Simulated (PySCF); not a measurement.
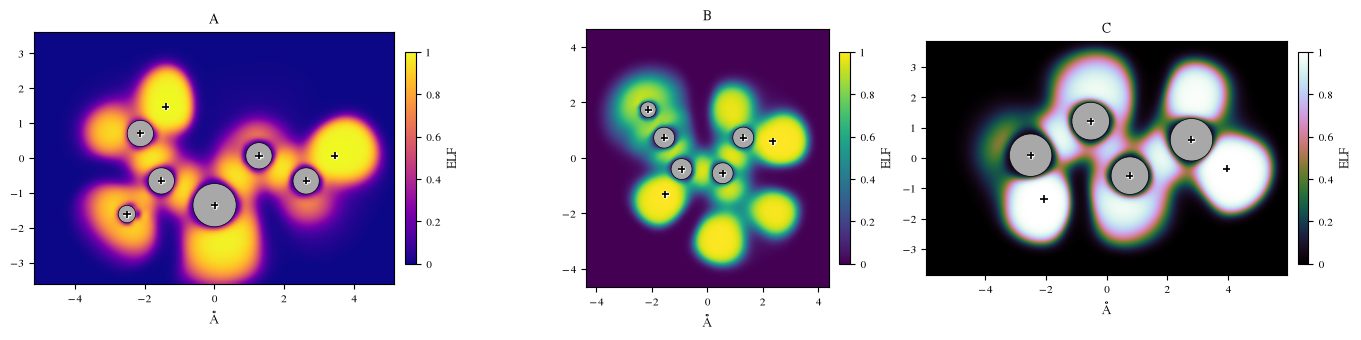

The electron localisation function of 3 systems, each on a plane through atoms (crosses mark nuclei in the plane; grey discs cover the cores).

Computed with PBE0/pcSseg-1, SCF density, gas phase, non-relativistic (PySCF 2.14.0).

System 1: H₇P₃Si₂ (SMILES [SiH3]p1[pH]p1[SiH3]), the plane of atoms Si1, P2 and P4. Geometry: GFN2-xTB, normal-mode sample at 300 K.

```xyz
12

Si    2.5511    0.3456   -0.0290
P     0.4505    0.8801    0.6648
P    -0.0960   -0.9765    1.5089
P    -0.6004   -0.6097   -0.5890
Si   -2.7725    0.1038   -0.0113
H     3.0563    1.5505   -0.7121
H     2.3037   -0.8169   -0.9623
H     3.1857    0.0635    1.3418
H     0.9992   -1.8224    1.1920
H    -2.8338    1.2768   -0.8289
H    -3.7859   -0.9150   -0.5200
H    -2.9795    0.4335    1.4734
```

System 2: C₅H₇ClO (SMILES CC(C)(Cl)C=C=O), the plane of atoms C6, C5 and H14. Geometry: GFN2-xTB.

```yaml
atoms:
  - { symbol: C, position_ang: [-0.0309, -1.2103, 0.6760] }
  - { symbol: C, position_ang: [-0.2409, 0.2302, 0.2354] }
  - { symbol: C, position_ang: [-1.4071, 0.3665, -0.7305] }
  - { symbol: Cl, position_ang: [-0.6786, 1.1920, 1.7356] }
  - { symbol: C, position_ang: [1.0029, 0.8327, -0.3402] }
  - { symbol: C, position_ang: [2.2010, 0.3795, -0.1433] }
  - { symbol: O, position_ang: [3.2754, -0.0417, -0.0149] }
  - { symbol: H, position_ang: [0.2315, -1.8210, -0.1862] }
  - { symbol: H, position_ang: [0.7707, -1.2766, 1.4082] }
  - { symbol: H, position_ang: [-0.9412, -1.6045, 1.1216] }
  - { symbol: H, position_ang: [-2.3128, -0.0368, -0.2847] }
  - { symbol: H, position_ang: [-1.5796, 1.4099, -0.9814] }
  - { symbol: H, position_ang: [-1.1883, -0.1836, -1.6436] }
  - { symbol: H, position_ang: [0.8971, 1.7633, -0.8740] }
```

System 3: C₇H₁₄FP (SMILES CC/C(F)=P\C(C)(C)C), the plane of atoms P5, C6 and C8. Geometry: GFN2-xTB.

| atom | x (Å) | y (Å) | z (Å) |
| --- | --- | --- | --- |
| C | 2.9387 | -0.6427 | 0.5512 |
| C | 2.1195 | 0.4602 | -0.1264 |
| C | 1.3506 | -0.0899 | -1.2813 |
| F | 2.2013 | -0.3988 | -2.3087 |
| P | -0.2396 | -0.4759 | -1.6612 |
| C | -1.3185 | 0.0149 | -0.1716 |
| C | -0.9203 | -0.7185 | 1.1074 |
| C | -2.7282 | -0.4365 | -0.5736 |
| C | -1.3289 | 1.5304 | 0.0237 |
| H | 2.2844 | -1.4148 | 0.9504 |
| H | 3.5266 | -0.2258 | 1.3654 |
| H | 3.6136 | -1.1018 | -0.1671 |
| H | 2.8033 | 1.2235 | -0.5111 |
| H | 1.4538 | 0.9294 | 0.5945 |
| H | 0.0418 | -0.3891 | 1.4872 |
| H | -1.6682 | -0.5382 | 1.8789 |
| H | -0.8699 | -1.7917 | 0.9292 |
| H | -3.0317 | 0.0355 | -1.5066 |
| H | -3.4483 | -0.1664 | 0.1972 |
| H | -2.7604 | -1.5158 | -0.7119 |
| H | -2.0450 | 1.7979 | 0.8000 |
| H | -0.3544 | 1.9131 | 0.3157 |
| H | -1.6251 | 2.0281 | -0.8985 |

Which map belongs to which system?

Answer. Panel A is system 3, C₇H₁₄FP: the plane holds C, F, P and H. C–F (1.37 Å): the ELF peaks at about 0.85 between the atoms; a polar covalent bond. Panel B is system 2, C₅H₇ClO: the plane holds C, O and H. C–O (1.16 Å): the ELF peaks at about 0.85 between the atoms (a short, multiple covalent bond). Panel C is system 1, H₇P₃Si₂: the plane holds Si, P and H. Si–P (2.28 Å): the ELF peaks at about 0.95 between the atoms: a covalent bond.

Run times: 3 timed runs behind this (PBE0/pcSseg-1 NMR shielding; inputs of 12 to 23 atoms) took 20 to 62 s of wall time each, on one thread of Arm Neoverse V1 or Arm Neoverse V2. The hosts were shared, so the times are rough.
